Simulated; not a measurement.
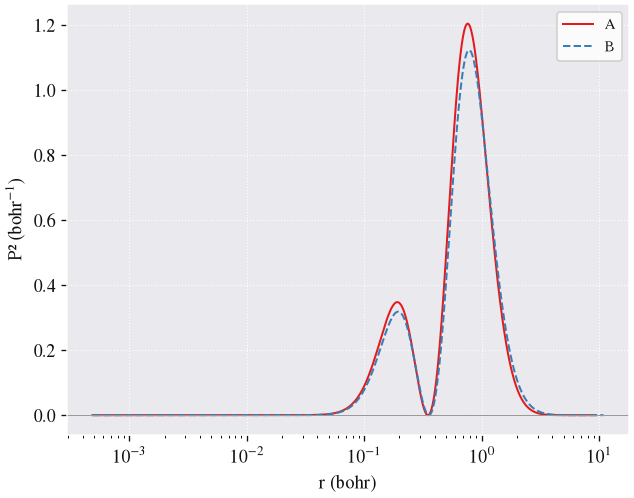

Two nuclei with the same 101 electrons, [Rn] 5f14 7s1 (high spin), were computed: Lr²⁺; No⁺. Level of theory: scalar-relativistic Kohn-Sham, PBE, spin-polarised, spherical densities, point nucleus. Computed with the in-house radial solver.

The plot shows P² of the 5f down orbital in both runs (large components where relativistic).

Which curve belongs to which run?

A is Lr²⁺ (⟨r⟩ = 0.984 bohr, eigenvalue −28.2 eV); B is No⁺ (⟨r⟩ = 1.05 bohr, eigenvalue −12.8 eV). The larger nuclear charge pulls the orbital in.

Cost: two timed runs behind this needed 0.43 s of wall time each, on one thread (processor not recorded).
